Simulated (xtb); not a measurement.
# Frequency calculation of C$_{2}$H$_{6}$FGe (part 1 of 2)

System: C$_{2}$H$_{6}$FGe, multiplicity 2, SMILES [CH3][Ge]([CH3])[F].
Method: GFN1-xTB (xtb 6.7.1 later snapshot).

The geometry was optimised with GFN1-xTB.

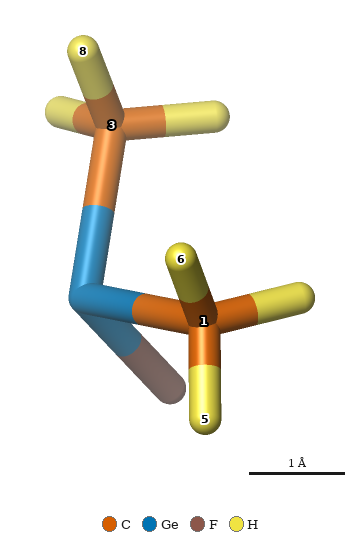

The structure (stick view, seen at an oblique angle; atoms are numbered from 1 in the order of the input). Sticks mark near contacts.

**Input (mol.xyz)**
```
10
C2H6FGe
C     -0.718818     1.276123    -0.723742
Ge     0.834666     0.032395    -0.623474
C      0.718973    -0.989038     1.083426
F      0.211364    -1.245084    -1.728767
H     -0.808022     1.747461    -1.700924
H     -0.652781     2.056185     0.032927
H     -1.613990     0.679184    -0.542937
H      0.871781    -0.341552     1.945292
H      1.441722    -1.801855     1.127772
H     -0.284886    -1.413808     1.130416
```

**File .CHRG**
```
0
```

**File .UHF**
```
1
```

**File input.inp**
```
$symmetry
   desy=0.0001
$end
```

Launched with:
```bash
xtb --hess --gfn 1 -I input.inp --parallel 1 -- mol.xyz | tee xtb.out
```

**The program's output**
```
* xtb version 6.7.1
   ID    Z sym.   atoms
    1    6 C      1, 3
    2   32 Ge     2
    3    9 F      4
    4    1 H      5-10

           -------------------------------------------------
          |                Calculation Setup                |
           -------------------------------------------------

          program call               : xtb --hess --gfn 1 -I input.inp --parallel 1 -- mol.xyz
          coordinate file            : mol.xyz
          omp threads                :                     1

           -------------------------------------------------
          |                 G F N 1 - x T B                 |
           -------------------------------------------------

      * Hamiltonian:
        H0-scaling (s, p, d)           1.850000    2.250000    2.000000
        zeta-weighting                 0.000000
      * Dispersion:
        s8                             2.400000
        a1                             0.630000
        a2                             5.000000
        s9                             0.000000
      * Repulsion:
        kExp                           1.500000
        rExp                           1.000000
      * Coulomb:
        alpha                          2.000000
        third order                    atomic
        anisotropic                    false
      * Halogen bond correction:
        rad-scale                      1.300000
        damping                        0.440000

          ...................................................
          :                      SETUP                      :
          :.................................................:
          :  # basis functions                  34          :
          :  # atomic orbitals                  33          :
          :  # shells                           21          :
          :  # electrons                        25          :
          :  # halogen bonds                     0          :
          :  max. iterations                   250          :
          :  Hamiltonian                  GFN1-xTB          :
          :  restarted?                      false          :
          :  GBSA solvation                  false          :
          :  PC potential                    false          :
          :  electronic temp.          300.0000000     K    :
          :  accuracy                    1.0000000          :
          :  -> integral cutoff          0.2500000E+02      :
          :  -> integral neglect         0.1000000E-07      :
          :  -> SCF convergence          0.1000000E-05 Eh   :
          :  -> wf. convergence          0.2000000E-04 e    :
          :  Broyden damping             0.4000000          :
          :  net charge                          0          :
          :  unpaired electrons                  1          :
          ...................................................

 iter      E             dE          RMSdq      gap      omega  full diag
   1    -14.3426654 -0.143427E+02  0.671E+00    4.92       0.0  T
   2    -14.3468198 -0.415441E-02  0.402E+00    4.88       1.0  T
   3    -14.3178103  0.290095E-01  0.115E+00    5.09       1.0  T
   4    -14.3490633 -0.312530E-01  0.164E-01    4.94       1.0  T
   5    -14.3491914 -0.128100E-03  0.670E-02    4.96       1.0  T
   6    -14.3492662 -0.748247E-04  0.140E-02    4.95       2.3  T
   7    -14.3492674 -0.111366E-05  0.254E-03    4.95      12.5  T
   8    -14.3492674 -0.898473E-07  0.127E-03    4.95      24.9  T
   9    -14.3492675 -0.165807E-07  0.407E-04    4.95      77.7  T
  10    -14.3492675 -0.196475E-08  0.806E-05    4.95     392.1  T
  11    -14.3492675 -0.740350E-10  0.119E-06    4.95   26683.7  T

   *** convergence criteria satisfied after 11 iterations ***

         #    Occupation            Energy/Eh            Energy/eV
      -------------------------------------------------------------
         1        2.0000           -0.7659794             -20.8434
       ...           ...                  ...                  ...
         7        2.0000           -0.5195773             -14.1384
         8        2.0000           -0.5140237             -13.9873
         9        2.0000           -0.4855856             -13.2135
        10        2.0000           -0.4854939             -13.2110
        11        2.0000           -0.4743415             -12.9075
        12        2.0000           -0.4368898             -11.8884
        13        1.0000           -0.3592719              -9.7763 (HOMO)
        14                         -0.1772716              -4.8238 (LUMO)
        15                         -0.1522941              -4.1441
        16                         -0.1443320              -3.9275
        17                         -0.1437198              -3.9108
        18                         -0.1313015              -3.5729
       ...                                ...                  ...
        33                          0.4678424              12.7306
      -------------------------------------------------------------
                  HL-Gap            0.1820003 Eh            4.9525 eV
             Fermi-level           -0.3331763 Eh           -9.0662 eV

 SCC (total)                   0 d,  0 h,  0 min,  0.006 sec
 SCC setup                      ...        0 min,  0.000 sec (  0.996%)
 Dispersion                     ...        0 min,  0.000 sec (  0.515%)
 classical contributions        ...        0 min,  0.000 sec (  0.096%)
 integral evaluation            ...        0 min,  0.001 sec ( 22.072%)
 iterations                     ...        0 min,  0.002 sec ( 36.565%)
 molecular gradient             ...        0 min,  0.002 sec ( 37.458%)
 printout                       ...        0 min,  0.000 sec (  2.151%)

         :::::::::::::::::::::::::::::::::::::::::::::::::::::
         ::                     SUMMARY                     ::
         :::::::::::::::::::::::::::::::::::::::::::::::::::::
         :: total energy             -14.237547413678 Eh    ::
         :: gradient norm              0.000026464662 Eh/a0 ::
         :: HOMO-LUMO gap              4.952479166816 eV    ::
         ::.................................................::
         :: SCC energy               -14.349267459508 Eh    ::
         :: -> electrostatic           0.036637204990 Eh    ::
         :: repulsion energy           0.114414400600 Eh    ::
         :: dispersion energy         -0.002694354770 Eh    ::
         :: halogen bond corr.         0.000000000000 Eh    ::
         :: add. restraining           0.000000000000 Eh    ::
         :: total charge               0.000000000000 e     ::
         :::::::::::::::::::::::::::::::::::::::::::::::::::::

           -------------------------------------------------
          |                Numerical Hessian                |
           -------------------------------------------------
step length          :   0.00500
SCC accuracy         :   0.30000
Hessian scale factor :   1.00000
frozen atoms in %    :   0.00000    0
RMS gradient         :   0.00003
estimated CPU  time      0.00 min

writing file <hessian>, containing the non-mass-weighted Hessian matrix in atomic units (Eₕ/Bohr²).

 projected vibrational frequencies (cm⁻¹)
eigval :       -0.00    -0.00    -0.00     0.00     0.00     0.00
eigval :       56.42    74.55   156.53   184.84   187.91   423.54
eigval :      532.29   553.03   661.89   692.93   706.38   756.93
eigval :     1199.66  1215.54  1396.63  1398.74  1414.55  1417.63
eigval :     2987.11  2990.86  3036.92  3037.81  3051.32  3052.26
           -------------------------------------------------
          |                Property Printout                |
           -------------------------------------------------

    * Orbital Energies and Occupations

         #    Occupation            Energy/Eh            Energy/eV
      -------------------------------------------------------------
         1        2.0000           -0.7659794             -20.8434
         2        2.0000           -0.6313321             -17.1794
         3        2.0000           -0.6206585             -16.8890
         4        2.0000           -0.5727215             -15.5845
         5        2.0000           -0.5239764             -14.2581
         6        2.0000           -0.5229656             -14.2306
         7        2.0000           -0.5195773             -14.1384
         8        2.0000           -0.5140237             -13.9873
         9        2.0000           -0.4855856             -13.2135
        10        2.0000           -0.4854939             -13.2110
        11        2.0000           -0.4743415             -12.9075
        12        2.0000           -0.4368898             -11.8884
        13        1.0000           -0.3592719              -9.7763 (HOMO)
        14                         -0.1772716              -4.8238 (LUMO)
        15                         -0.1522941              -4.1441
        16                         -0.1443320              -3.9275
        17                         -0.1437198              -3.9108
        18                         -0.1313015              -3.5729
        19                         -0.1298137              -3.5324
        20                         -0.1247539              -3.3947
        21                         -0.0597744              -1.6265
        22                         -0.0301234              -0.8197
        23                         -0.0034563              -0.0940
        24                          0.0095979               0.2612
       ...                                ...                  ...
        33                          0.4678424              12.7306
      -------------------------------------------------------------
                  HL-Gap            0.1820003 Eh            4.9525 eV
             Fermi-level           -0.3331763 Eh           -9.0662 eV

  Mulliken/CM5 charges         n(s)   n(p)   n(d)
     1     -0.15124 -0.28470   1.054  3.097  0.000
     2      0.38867  0.34902   1.564  1.702  0.346
     3     -0.15124 -0.28469   1.054  3.097  0.000
     4     -0.36326 -0.37295   1.849  5.515  0.000
     5      0.04717  0.09956   0.953  0.000  0.000
     6      0.03447  0.08684   0.966  0.000  0.000
     7      0.05690  0.11025   0.943  0.000  0.000
     8      0.03446  0.08683   0.966  0.000  0.000
     9      0.04722  0.09961   0.953  0.000  0.000
    10      0.05687  0.11022   0.943  0.000  0.000

Wiberg/Mayer (AO) data.
largest (>0.10) Wiberg bond orders for each atom

 ---------------------------------------------------------------------------
     #   Z sym  total        # sym  WBO       # sym  WBO       # sym  WBO
```

Timing: the xtb run behind this (10 atoms in its input) took 0.29 s of wall time on one thread of Arm Neoverse V2. The host was shared with other jobs, which can slow a run.
